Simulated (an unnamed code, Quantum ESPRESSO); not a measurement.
## Zr (Zirconium): phonons and their coupling to the electrons

How strong is the electron-phonon coupling in Zr (Zirconium)?

Main program and level: Quantum ESPRESSO 7.5; DFT PBE, scalar-relativistic, plane waves, PseudoDojo norm-conserving pseudopotentials.

## (1) The structure

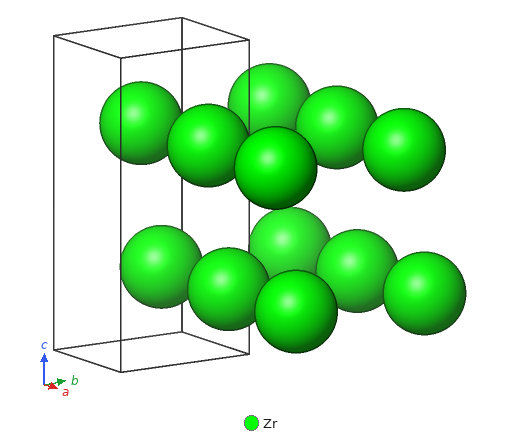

The cell as given, slightly off an axis (zirconium green). 3×2×1 cells are drawn.

## (2) A first look

Before anything dear is run, a loose run with smearing shows whether this is a metal and how far the cell is from rest.

Contents of probe.in:

```
 &control
    calculation='scf',
    prefix='x',
    outdir='./tmp',
    pseudo_dir='./pseudo',
    tprnfor=.true.,
    tstress=.true.,
    verbosity='high',
 /
 &system
    ibrav=0,
    nat=2,
    ntyp=1,
    ecutwfc=58.0,
    occupations='smearing',
    smearing='gaussian',
    degauss=0.01,
 /
 &electrons
    conv_thr=1.0d-07,
    mixing_beta=0.7,
    electron_maxstep=100,
 /
ATOMIC_SPECIES
 Zr     91.2240  Zr.upf
CELL_PARAMETERS angstrom
     3.232000000    0.000000000    0.000000000
    -1.616000000    2.798994105    0.000000000
     0.000000000    0.000000000    5.147000000
ATOMIC_POSITIONS crystal
 Zr     0.333333333   0.666666667   0.250000000
 Zr     0.666666667   0.333333333   0.750000000
K_POINTS automatic
 6 6 4 0 0 0
```

Launch:

```bash
$ OMP_NUM_THREADS=1 mpirun -n 8 pw.x -nk 8 -in probe.in > probe.out
```

Log:

```text
[banners, grids, parts of the stress and lines that vanish by symmetry left out]
Program PWSCF v.7.5
     Message from routine setup:
     using ibrav=0 with symmetry is DISCOURAGED, use correct ibrav instead
[...]
kinetic-energy cutoff     =      58.0000  Ry
     charge density cutoff     =     232.0000  Ry
     scf convergence threshold =      1.0E-07
[...]
Exchange-correlation= PBE
                           (   1   4   3   4   0   0   0)
[...]
24 Sym. Ops., with inversion, found (12 have fractional translation)
[...]
(     0          1          0      )
                  (     0          0          1      )
[...]
(  0.0000000  1.0000000  0.0000000 )
                  (  0.0000000  0.0000000  1.0000000 )
[...]
(     0         -1          0      )       (  0.0000000 )
[...]
(  0.0000000  0.0000000  1.0000000 )
[...]
(    -1          0          0      )
                  (     0          0          1      )
[...]
( -0.8660254 -0.5000000  0.0000000 )
                  (  0.0000000  0.0000000  1.0000000 )
[...]
number of k points=    21  Gaussian smearing, width (Ry)=  0.0100
[...]
End of self-consistent calculation
[...]
the Fermi energy is    14.1680 ev
!    total energy              =    -202.48279556 Ry
[...]
convergence has been achieved in   6 iterations
[...]
atom    1 type  1   force =     0.00000000   -0.00000000    0.00000000
     atom    2 type  1   force =     0.00000000    0.00000000    0.00000000
[...]
Total force =     0.000000     Total SCF correction =     0.000000
[...]
total   stress  (Ry/bohr**3)                   (kbar)     P=       -0.85
[...]
XML data file, charge density, pseudopotentials, collected wavefunctions

   JOB DONE.
```

The job ended after 4 s (8 MPI ranks of Intel Xeon at 2.70GHz, shared host; 29 s of CPU time).

Numbers from this step:

| Item | Value |
| --- | --- |
| volume per atom | 23.28 Å³ |
| pressure | -0.085 GPa |
| gap on the k-mesh | 0 eV |

No gap opens on this mesh, so smearing is kept; the start stands at -0.085 GPa.

## (3) Relaxation

Frequencies change by per cents with a per cent of volume, so the structure is first brought to rest at this level of theory.

Contents of relax.in:

```
 &control
    calculation='vc-relax',
    prefix='x',
    outdir='./tmp',
    pseudo_dir='./pseudo',
    tprnfor=.true.,
    tstress=.true.,
    forc_conv_thr=2.0d-05,
    etot_conv_thr=1.0d-07,
    nstep=40,
 /
 &system
    ibrav=0,
    nat=2,
    ntyp=1,
    ecutwfc=58.0,
    occupations='smearing',
    smearing='mv',
    degauss=0.02,
 /
 &electrons
    conv_thr=1.0d-11,
    mixing_beta=0.7,
    electron_maxstep=100,
 /
 &ions
 /
 &cell
    press_conv_thr=0.2,
 /
ATOMIC_SPECIES
 Zr     91.2240  Zr.upf
CELL_PARAMETERS angstrom
     3.232000000    0.000000000    0.000000000
    -1.616000000    2.798994105    0.000000000
     0.000000000    0.000000000    5.147000000
ATOMIC_POSITIONS crystal
 Zr     0.333333333   0.666666667   0.250000000
 Zr     0.666666667   0.333333333   0.750000000
K_POINTS automatic
 15 15 8 0 0 0
```

Launch:

```bash
$ OMP_NUM_THREADS=1 mpirun -n 8 pw.x -nk 8 -in relax.in > relax.out
```

Log:

```text
[banners, grids, parts of the stress and lines that vanish by symmetry left out]
[banner, memory and clock lines left out]
Program PWSCF v.7.5

[...]
kinetic-energy cutoff     =      58.0000  Ry
     charge density cutoff     =     232.0000  Ry
     scf convergence threshold =      1.0E-11
[...]
energy convergence thresh.=      1.0E-07
     force convergence thresh. =      2.0E-05
     press convergence thresh. =      2.0E-01
     Exchange-correlation= PBE
                           (   1   4   3   4   0   0   0)
[...]
24 Sym. Ops., with inversion, found (12 have fractional translation)
[...]
number of k points=   135  Marzari-Vanderbilt smearing, width (Ry)=  0.0200
[...]
End of self-consistent calculation
[...]
the Fermi energy is    14.1029 ev
!    total energy              =    -202.48302763 Ry
[...]
convergence has been achieved in   8 iterations
[...]
atom    1 type  1   force =     0.00000000   -0.00000000    0.00000000
     atom    2 type  1   force =     0.00000000    0.00000000    0.00000000
     Total force =     0.000000     Total SCF correction =     0.000000
[...]
total   stress  (Ry/bohr**3)                   (kbar)     P=        0.49
[...]
number of bfgs steps    =   0
[...]
CELL_PARAMETERS (angstrom)
[...]
ATOMIC_POSITIONS (crystal)
Zr               0.3333333330        0.6666666670        0.2500000000
Zr               0.6666666670        0.3333333330        0.7500000000
[...]
New effective cutoffs (rho, wfc):  232.02   58.01
[...]
End of self-consistent calculation
[...]
the Fermi energy is    14.0985 ev
!    total energy              =    -202.48303057 Ry
[...]
convergence has been achieved in   4 iterations
[...]
atom    1 type  1   force =    -0.00000000    0.00000000    0.00000000
     atom    2 type  1   force =     0.00000000   -0.00000000   -0.00000000
     Total force =     0.000000     Total SCF correction =     0.000000
[...]
total   stress  (Ry/bohr**3)                   (kbar)     P=        0.21
[...]
number of bfgs steps    =   1
[...]
CELL_PARAMETERS (angstrom)
[...]
ATOMIC_POSITIONS (crystal)
Zr               0.3333333330        0.6666666670        0.2500000000
Zr               0.6666666670        0.3333333330        0.7500000000
[...]
New effective cutoffs (rho, wfc):  232.11   58.04
[...]
End of self-consistent calculation
[...]
the Fermi energy is    14.0944 ev
!    total energy              =    -202.48303393 Ry
[...]
convergence has been achieved in   5 iterations
[...]
atom    1 type  1   force =    -0.00000000    0.00000000    0.00000000
     atom    2 type  1   force =     0.00000000    0.00000000    0.00000000
     Total force =     0.000000     Total SCF correction =     0.000000
[...]
total   stress  (Ry/bohr**3)                   (kbar)     P=       -0.07
[...]
number of bfgs steps    =   2
[...]
CELL_PARAMETERS (angstrom)
[...]
ATOMIC_POSITIONS (crystal)
[...]
New effective cutoffs (rho, wfc):  232.31   58.10
[...]
End of self-consistent calculation
[...]
the Fermi energy is    14.0916 ev
!    total energy              =    -202.48303626 Ry
[...]
convergence has been achieved in   6 iterations
[...]
atom    1 type  1   force =    -0.00000000   -0.00000000   -0.00000000
     atom    2 type  1   force =     0.00000000    0.00000000    0.00000000
     Total force =     0.000000     Total SCF correction =     0.000000
[...]
total   stress  (Ry/bohr**3)                   (kbar)     P=       -0.27
[...]
number of bfgs steps    =   3
[...]
CELL_PARAMETERS (angstrom)
[...]
ATOMIC_POSITIONS (crystal)
[...]
New effective cutoffs (rho, wfc):  232.36   58.11
[...]
End of self-consistent calculation
[...]
the Fermi energy is    14.0935 ev
!    total energy              =    -202.48303637 Ry
[...]
convergence has been achieved in   5 iterations
[...]
atom    1 type  1   force =     0.00000000    0.00000000    0.00000000
     atom    2 type  1   force =    -0.00000000   -0.00000000   -0.00000000
     Total force =     0.000000     Total SCF correction =     0.000000
[...]
total   stress  (Ry/bohr**3)                   (kbar)     P=       -0.16
[...]
number of bfgs steps    =   4
[...]
CELL_PARAMETERS (angstrom)
[...]
ATOMIC_POSITIONS (crystal)
[...]
New effective cutoffs (rho, wfc):  232.38   58.12
[...]
End of self-consistent calculation
[...]
the Fermi energy is    14.0955 ev
!    total energy              =    -202.48303640 Ry
[...]
convergence has been achieved in   4 iterations
[...]
atom    1 type  1   force =    -0.00000000    0.00000000    0.00000000
     atom    2 type  1   force =     0.00000000   -0.00000000   -0.00000000
     Total force =     0.000000     Total SCF correction =     0.000000
[...]
total   stress  (Ry/bohr**3)                   (kbar)     P=       -0.04
[...]
bfgs converged in   6 scf cycles and   5 bfgs steps
[...]
End of BFGS Geometry Optimization
     Final enthalpy           =    -202.4830363957 Ry
     File ./tmp/x.bfgs deleted, as requested
[...]
CELL_PARAMETERS (angstrom)
[...]
ATOMIC_POSITIONS (crystal)
Zr               0.3333333330        0.6666666670        0.2500000000
Zr               0.6666666670        0.3333333330        0.7500000000
[...]
Final scf calculation at the relaxed structure.
[...]
kinetic-energy cutoff     =      58.0000  Ry
     charge density cutoff     =     232.0000  Ry
     scf convergence threshold =      1.0E-13
[...]
press convergence thresh. =      2.0E-01
     Exchange-correlation= PBE
                           (   1   4   3   4   0   0   0)
[...]
24 Sym. Ops., with inversion, found (12 have fractional translation)
[...]
number of k points=   135  Marzari-Vanderbilt smearing, width (Ry)=  0.0200
[...]
c_bands:  1 eigenvalues not converged
     c_bands:  1 eigenvalues not converged
     c_bands:  1 eigenvalues not converged
     c_bands:  1 eigenvalues not converged
[...]
End of self-consistent calculation
[...]
the Fermi energy is    14.0955 ev
!    total energy              =    -202.48304022 Ry
[...]
convergence has been achieved in  10 iterations
[...]
atom    1 type  1   force =     0.00000000    0.00000000    0.00000000
     atom    2 type  1   force =     0.00000000    0.00000000    0.00000000
     Total force =     0.000000     Total SCF correction =     0.000000
[...]
total   stress  (Ry/bohr**3)                   (kbar)     P=       -0.02
[...]
XML data file, charge density, pseudopotentials, collected wavefunctions
```

Wall time 76 s (8 MPI ranks).

Step by step:

```
step  energy less that of the first step (eV)  largest force (eV/Å)  pressure (GPa)  volume (Å³)
   1                                   0.0000                0.0000            0.05        46.56
   2                                   0.0000                0.0000            0.02        46.57
   3                                  -0.0001                0.0000           -0.01        46.58
   4                                  -0.0001                0.0000           -0.03        46.59
   5                                  -0.0001                0.0000           -0.02        46.58
   6                                  -0.0001                0.0000            0.00        46.58
   7                                  -0.0002                0.0000            0.00        46.58
```

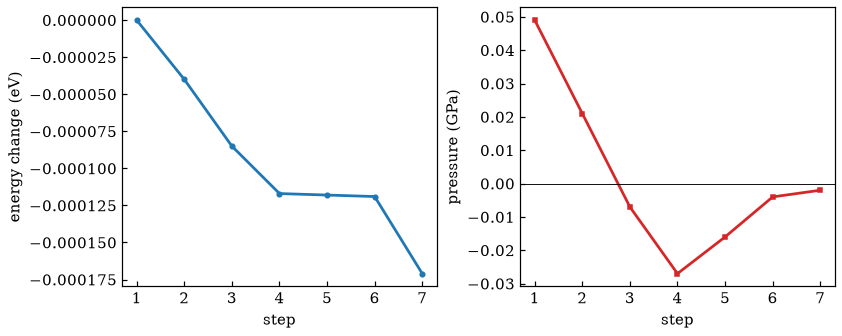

Energy and pressure along the relaxation.

```
conventional cell, symmetrised  before  after  change
                         a (Å)   3.232  3.229  -0.1 %
                         b (Å)   3.232  3.229  -0.1 %
                         c (Å)   5.147  5.159  +0.2 %
              volume (Å³/atom)   23.28  23.29  +0.0 %
```

Final coordinates:

```
CELL_PARAMETERS angstrom
3.22865 0.00000 0.00000
-1.61433 2.79610 0.00000
0.00000 0.00000 5.15943
ATOMIC_POSITIONS crystal
Zr 0.33333 0.66667 0.25000
Zr 0.66667 0.33333 0.75000
```

The last row of the table of steps is pw.x's closing run on a basis chosen anew for the final cell, so its energy can jump.

Read from the output:

- volume per atom: 23.29 Å³
- pressure: -0.002333 GPa

## (4) Self-consistent run for the response

The response is built on this ground state, so it is converged far tighter than an energy would need. Smearing stays on, as the first look found no gap above 0.3 eV.

Contents of scf.in:

```
 &control
    calculation='scf',
    prefix='x',
    outdir='./tmp',
    pseudo_dir='./pseudo',
    tprnfor=.true.,
    tstress=.true.,
 /
 &system
    ibrav=0,
    nat=2,
    ntyp=1,
    ecutwfc=58.0,
    occupations='smearing',
    smearing='mv',
    degauss=0.02,
 /
 &electrons
    conv_thr=1.0d-12,
    mixing_beta=0.7,
    electron_maxstep=100,
 /
ATOMIC_SPECIES
 Zr     91.2240  Zr.upf
CELL_PARAMETERS angstrom
     3.228653771    0.000000000    0.000000000
    -1.614326885    2.796096185    0.000000000
     0.000000000    0.000000000    5.159429090
ATOMIC_POSITIONS crystal
 Zr     0.333333333   0.666666667   0.250000000
 Zr     0.666666667   0.333333333   0.750000000
K_POINTS automatic
 15 15 8 0 0 0
```

Launch:

```bash
$ OMP_NUM_THREADS=1 mpirun -n 8 pw.x -nk 8 -in scf.in > scf.out
```

Log:

```text
[banners, grids, parts of the stress and lines that vanish by symmetry left out]
[banner, memory and clock lines left out]
Program PWSCF v.7.5

[...]
kinetic-energy cutoff     =      58.0000  Ry
     charge density cutoff     =     232.0000  Ry
     scf convergence threshold =      1.0E-12
[...]
Exchange-correlation= PBE
                           (   1   4   3   4   0   0   0)
[...]
24 Sym. Ops., with inversion, found (12 have fractional translation)
[...]
number of k points=   135  Marzari-Vanderbilt smearing, width (Ry)=  0.0200
[...]
End of self-consistent calculation
[...]
the Fermi energy is    14.0955 ev
!    total energy              =    -202.48304025 Ry
[...]
convergence has been achieved in   9 iterations
[...]
atom    1 type  1   force =     0.00000000    0.00000000    0.00000000
     atom    2 type  1   force =     0.00000000    0.00000000    0.00000000
     Total force =     0.000000     Total SCF correction =     0.000000
[...]
total   stress  (Ry/bohr**3)                   (kbar)     P=       -0.02
[...]
XML data file, charge density, pseudopotentials, collected wavefunctions
```

Wall time 17 s (8 MPI ranks).

Read from the output:

```yaml
pressure: -0.001333 GPa
```

The cell stands at -0.0013 GPa, close enough for phonons.

## (5) Levels on a dense mesh

The coupling is a sum over pairs of states at the Fermi level and needs a much denser mesh than the density does.

scf_fit.in, as its differences from scf.in of step 4:

```diff
@@ -16,5 +16,6 @@
     degauss=0.02,
+    la2F=.true.,
  /
  &electrons
-    conv_thr=1.0d-12,
+    conv_thr=1.0d-10,
     mixing_beta=0.7,
@@ -32,2 +33,2 @@
 K_POINTS automatic
- 15 15 8 0 0 0
+ 30 30 16 0 0 0
```

Launch:

```bash
$ OMP_NUM_THREADS=1 mpirun -n 8 pw.x -nk 8 -in scf_fit.in > scf_fit.out
```

Log:

```text
[banners, grids, parts of the stress and lines that vanish by symmetry left out]
[banner, memory and clock lines left out]
Program PWSCF v.7.5

[...]
kinetic-energy cutoff     =      58.0000  Ry
     charge density cutoff     =     232.0000  Ry
     scf convergence threshold =      1.0E-10
[...]
Exchange-correlation= PBE
                           (   1   4   3   4   0   0   0)
[...]
24 Sym. Ops., with inversion, found (12 have fractional translation)
[...]
number of k points=   819  Marzari-Vanderbilt smearing, width (Ry)=  0.0200
[...]
End of self-consistent calculation
[...]
the Fermi energy is    14.0952 ev
!    total energy              =    -202.48303590 Ry
[...]
convergence has been achieved in   8 iterations
[...]
atom    1 type  1   force =     0.00000000    0.00000000    0.00000000
     atom    2 type  1   force =    -0.00000000    0.00000000    0.00000000
     Total force =     0.000000     Total SCF correction =     0.000000
[...]
total   stress  (Ry/bohr**3)                   (kbar)     P=        0.06
[...]
XML data file, charge density, pseudopotentials, collected wavefunctions
```

Elapsed: 86 s, on 8 MPI ranks.

This step gave:

| Property | Result |
| --- | --- |
| pressure | 0.005333 GPa |

## (6) Self-consistent run for the response

The run on the dense mesh left its levels for the electron-phonon sums; ph.x needs the ground state on the coarse mesh, so pw.x runs once more in the same folder.

scf.in is that of step 4.

Launch:

```bash
$ OMP_NUM_THREADS=1 mpirun -n 8 pw.x -nk 8 -in scf.in > scf.out
```

Log:

```text
[banners, grids, parts of the stress and lines that vanish by symmetry left out]
[banner, memory and clock lines left out]
Program PWSCF v.7.5

[...]
kinetic-energy cutoff     =      58.0000  Ry
     charge density cutoff     =     232.0000  Ry
     scf convergence threshold =      1.0E-12
[...]
Exchange-correlation= PBE
                           (   1   4   3   4   0   0   0)
[...]
24 Sym. Ops., with inversion, found (12 have fractional translation)
[...]
number of k points=   135  Marzari-Vanderbilt smearing, width (Ry)=  0.0200
[...]
End of self-consistent calculation
[...]
the Fermi energy is    14.0955 ev
!    total energy              =    -202.48304025 Ry
[...]
convergence has been achieved in   9 iterations
[...]
atom    1 type  1   force =     0.00000000   -0.00000000    0.00000000
     atom    2 type  1   force =     0.00000000    0.00000000    0.00000000
     Total force =     0.000000     Total SCF correction =     0.000000
[...]
total   stress  (Ry/bohr**3)                   (kbar)     P=       -0.02
[...]
XML data file, charge density, pseudopotentials, collected wavefunctions
```

The job ended after 12 s (8 MPI ranks).

This step gave:

- pressure: -0.001333 GPa

(Continued in part 2 of 4.)

[Host names and launcher messages were left out of these logs when they were recorded.]

[Logs are printed without paths, hosts, clocks, repeated set-up lines and the standing remarks that a program may print on its own settings, such as how far it seeks lower states.]

[Hosts, paths, dates, database ids (printed as entryN), source tags and the programs' standing remarks are cut or masked in the printed files.]
